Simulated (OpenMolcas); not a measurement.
# CH4BS (SMILES [BH]SC) at UHF/4-31G (Cholesky decomposition, PCM acetonitrile)

What is the energy difference between two shapes of CH4BS at UHF/4-31G (Cholesky decomposition, PCM acetonitrile)? 

Program for the calculation: OpenMolcas 26.06.

7 further runs of the same task are left out: 7 set aside as unsound or not needed.

### Step 1. The structure to begin with

The species is CH4BS (7 atoms), meant as a doublet with charge 0. As SMILES, `[BH]SC`. Geometry: relaxed at GFN2-xTB. This is one conformer, not always the lowest.

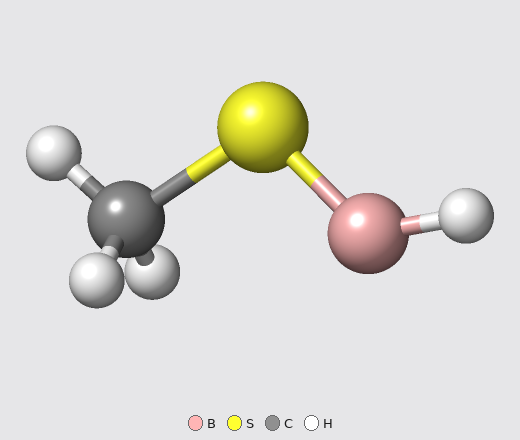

The structure, seen from a chosen angle (boron pink, sulfur yellow, carbon grey, hydrogen white).

### Step 2. Energy and one-electron properties at UHF/4-31G (Cholesky decomposition, PCM acetonitrile)

The input, calc.inp:

```
&GATEWAY
  BASISSET
  B.4-31G....
  B1 -1.704520 -0.370370 -0.327470 angstrom
  End of Basis
  BASISSET
  S.4-31G....
  S2 -0.280580 -0.951870 0.395930 angstrom
  End of Basis
  BASISSET
  C.4-31G....
  C3 1.000390 0.374800 0.113830 angstrom
  End of Basis
  BASISSET
  H.4-31G....
  H4 -2.739450 -0.884260 -0.381960 angstrom
  H5 1.216570 0.433990 -0.947150 angstrom
  H6 0.621480 1.320500 0.483530 angstrom
  H7 1.886100 0.077210 0.663290 angstrom
  End of Basis
  RF-INPUT
  PCM-Model
  Solvent=acetonitrile
  End of RF-Input

&SEWARD
  MEDIUM

&SCF
  UHF
  SPIN=2
  PRORBITALS=1 2
```

On the command line:

```console
$ export MOLCAS_MEM=1860
$ pymolcas calc.inp > calc.log
```

The program printed:

```text
--- Start Module: gateway ---
[...]
--- Stop Module: gateway /rc=_RC_ALL_IS_WELL_ ---
--- Start Module: seward ---
[...]
      Basis functions           39
--- Stop Module: seward /rc=_RC_ALL_IS_WELL_ ---
--- Start Module: scf ---
[...]
       Convergence after  13 Iterations
[...]
::    Total SCF energy                               -461.7924787280
[...]
      Total spin, S                                     0.5052403494
[...]
      Total electronic charge=   31.000000
      Total            charge=   -0.000000
[...]
      Dipole Moment (debye):
      Origin of the operator (angstrom)=   -0.2498   -0.4924    0.1734
                   X=  8.7655E-01               Y=  1.5202E+00               Z= -5.0652E-01           Total=  1.8265E+00
      Quadrupole Moment (debye*angstrom):
[...]
--- Stop Module: scf /rc=_RC_ALL_IS_WELL_ ---
[...]
```

Run time: 3.9 s. Hardware: 1 thread of Arm Neoverse V1, shared host.

Atomic charges (e):

```tsv
atom	Mulliken
B1	+0.099
S2	-0.147
C3	-0.621
H4	+0.009
H5	+0.221
H6	+0.220
H7	+0.220
```

### Step 3. The distorted shape at the same level

The input, calc.input:

```
&GATEWAY
BasisSet
B.4-31G....
B1 -1.683957 -0.390969 -0.342928 angstrom
End of Basis
BasisSet
S.4-31G....
S2 -0.287600 -0.961114 0.423732 angstrom
End of Basis
BasisSet
C.4-31G....
C3 0.973760 0.391997 0.088048 angstrom
End of Basis
BasisSet
H.4-31G....
H4 -2.759099 -0.901872 -0.339153 angstrom
H5 1.193334 0.479710 -0.964123 angstrom
H6 0.628351 1.353838 0.433093 angstrom
H7 1.868624 0.087959 0.681481 angstrom
End of Basis
RF-Input
PCM-Model
Solvent=acetonitrile
End of RF-Input
&SEWARD
Medium
&SCF
UHF
Spin = 2
PrOrbitals = 1 2
```

On the command line:

```console
$ export MOLCAS_MEM=1860
$ pymolcas calc.input > calc.log
```

The program printed:

```text
--- Start Module: gateway ---
[...]
--- Stop Module: gateway /rc=_RC_ALL_IS_WELL_ ---
--- Start Module: seward ---
[...]
      Basis functions           39
--- Stop Module: seward /rc=_RC_ALL_IS_WELL_ ---
--- Start Module: scf ---
[...]
       Convergence after  15 Iterations
[...]
::    Total SCF energy                               -461.7907819430
[...]
      Total spin, S                                     0.5053909214
[...]
      Total electronic charge=   31.000000
      Total            charge=   -0.000000
[...]
      Dipole Moment (debye):
      Origin of the operator (angstrom)=   -0.2561   -0.4965    0.1803
                   X=  8.3277E-01               Y=  1.4945E+00               Z= -5.3596E-01           Total=  1.7929E+00
      Quadrupole Moment (debye*angstrom):
[...]
--- Stop Module: scf /rc=_RC_ALL_IS_WELL_ ---
[...]
```

Run time: 4.5 s. Hardware: 1 thread of Arm Neoverse V1, shared host.

Atomic charges (e):

```tsv
atom	Mulliken
B1	+0.085
S2	-0.139
C3	-0.617
H4	+0.020
H5	+0.219
H6	+0.218
H7	+0.214
```

### Step 4. Summary of results

Level: UHF/4-31G (Cholesky decomposition, PCM acetonitrile).

| quantity | value |
| --- | --- |
| first shape: total energy | -461.79248 Eh |
| first shape: dipole moment | 1.83 D |
| first shape: HOMO energy (highest over α and β) | -8.60 eV |
| first shape: LUMO energy (lowest over α and β) | 2.98 eV |
| first shape: ⟨S²⟩ | 0.761 |
| distorted shape: total energy | -461.79078 Eh |
| distorted shape: dipole moment | 1.79 D |
| distorted shape: HOMO energy (highest over α and β) | -8.66 eV |
| distorted shape: LUMO energy (lowest over α and β) | 2.98 eV |
| distorted shape: ⟨S²⟩ | 0.761 |
| energy change with the atoms displaced | 0.046 eV |

What this shows: With the atoms displaced the energy rises by 0.05 eV (4.5 kJ/mol). The first shape isn't relaxed at this level, so the change isn't measured from a minimum. Mulliken charges (first shape) run from -0.62 on C3 to +0.22 on H5.
